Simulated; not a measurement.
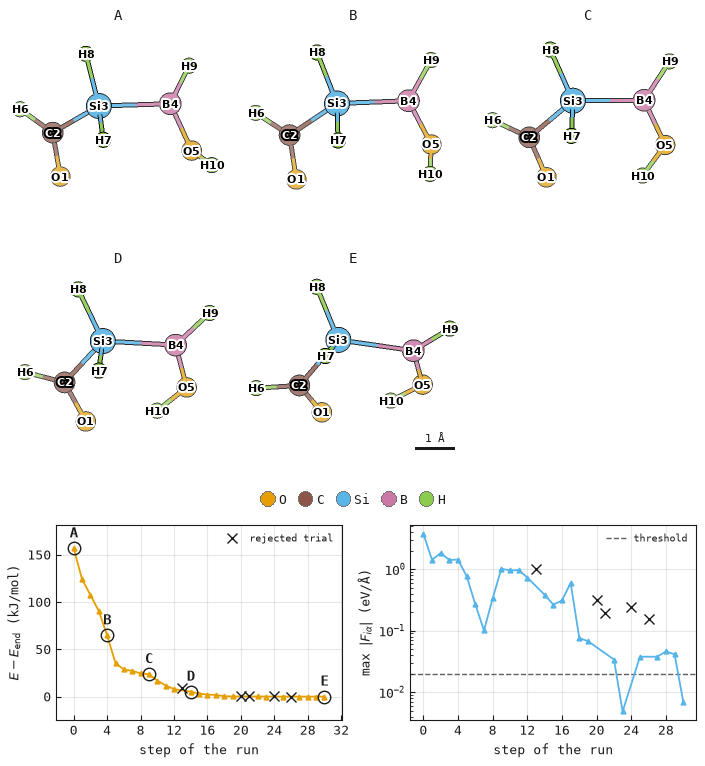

Frames of a relaxation of CH$_{5}$BO$_{2}$Si, marked on the history of the run. The picture is a ball-and-stick view, seen at a tilt.

The run was meant to prepare an end point of a later path (hydrogen shift) calculation, from a guessed geometry; whether the relaxed structure still is that end point isn't judged here.

The calculation used RKS B3LYP-D4/cc-pVDZ.

Input file:
```yaml
crystal:
  periodic: [false, false, false]
  atoms:
    - { symbol: O, position_ang: [-1.7503, -0.697, 1.378] }
    - { symbol: C, position_ang: [-1.7912, -0.1616, 0.2501] }
    - { symbol: Si, position_ang: [-0.3247, 0.7364, -0.3616] }
    - { symbol: B, position_ang: [1.2926, -0.4717, -0.3987] }
    - { symbol: O, position_ang: [1.6678, -1.1468, 0.8117] }
    - { symbol: H, position_ang: [-2.6589, -0.2291, -0.39] }
    - { symbol: H, position_ang: [0.0344, 1.8551, 0.563] }
    - { symbol: H, position_ang: [-0.5028, 1.2702, -1.7075] }
    - { symbol: H, position_ang: [1.7717, -0.6833, -1.3757] }
    - { symbol: H, position_ang: [2.3445, -0.5234, 1.2338] }
basis:
  gaussian: { orbitals: cc-pVDZ }
hamiltonian:
  xc: b3lyp
  dispersion: d4
relax:
  f_tol: 0.02
  max_steps: 50
```

Launched with:
```bash
dft run input.yaml --threads 2 --pin off --max-ram 3072MiB --backend cpu --events-out ev --progress --plain --runs-dir out
```

What happens along the run?

H10 moves most after the best rigid fit: 1.94 Å. By element the largest moves are H 1.94 Å, O 0.76 Å, C 0.41 Å, B 0.39 Å, Si 0.28 Å. Among the contacts that change: C2–Si3 1.825 → 1.954 Å, B4–H9 1.109 → 1.209 Å, B4–O5 1.436 → 1.344 Å, C2–H6 1.080 → 1.124 Å. Among the angles between lasting bonds that change: B4–Si3–H7 105.5° → 116.0°, B4–Si3–H8 107.4° → 116.4°, B4–O5–H10 103.7° → 112.0°. Among other motions, groups turn about B4–O5 by about 90°, Si3–B4 by about 60°, C2–Si3 by about 60°. Over 25 accepted moves (30 points after the start) the energy falls by 156.7 kJ/mol. The largest force component goes from 3.8 to 0.007 eV/Å. The line search rejected the trial steps at points 13, 20, 21, 24, 26 of the run, counted from 0. The forces were under the threshold at step 23 (counted from 0), but the run went on from there. From step 0 to 4: H10 moves most (0.51 Å), energy −92.0 kJ/mol. From step 4 to 9: H10 moves most (0.71 Å), energy −41.0 kJ/mol. From step 9 to 14: H10 moves most (0.60 Å), energy −18.5 kJ/mol. From step 14 to 30: H6 moves most (0.73 Å), energy −5.13 kJ/mol.

| step | E − E(0), kJ/mol | largest force component, eV/Å | note |
| --- | --- | --- | --- |
| 0 | 0.00 | 3.7994 |  |
| 1 | -32.67 | 1.4205 |  |
| 2 | -49.30 | 1.8375 |  |
| 3 | -66.17 | 1.4159 |  |
| 4 | -91.97 | 1.4362 |  |
| 5 | -121.32 | 0.7705 |  |
| 6 | -127.98 | 0.2669 |  |
| 7 | -129.44 | 0.1011 |  |
| 8 | -132.11 | 0.3350 |  |
| 9 | -133.02 | 1.0204 |  |
| 10 | -139.68 | 0.9553 |  |
| 11 | -144.92 | 0.9696 |  |
| 12 | -148.68 | 0.7333 |  |
| 13 | -147.92 | 0.9994 | rejected |
| 14 | -151.54 | 0.3838 |  |
| 15 | -153.39 | 0.2655 |  |
| 16 | -154.61 | 0.3104 |  |
| 17 | -154.85 | 0.6000 |  |
| 18 | -156.31 | 0.0758 |  |
| 19 | -156.45 | 0.0676 |  |
| 21 | -155.90 | 0.1939 | rejected |
| 22 | -156.51 | 0.0339 |  |
| 23 | -156.58 | 0.0048 |  |
| 24 | -156.54 | 0.2471 | rejected |
| 25 | -156.63 | 0.0377 |  |
| 26 | -156.59 | 0.1578 | rejected |
| 27 | -156.65 | 0.0377 |  |
| 28 | -156.66 | 0.0459 |  |
| 29 | -156.66 | 0.0413 |  |
| 30 | -156.67 | 0.0070 |  |

Timing: the B3LYP-D4/cc-pVDZ relaxation behind this (10 atoms in its input) took 90 s on 2 threads of Intel Xeon Platinum 8488C (Sapphire Rapids), with a peak memory of 0.22 GiB. The host was shared, and the program was a development build.
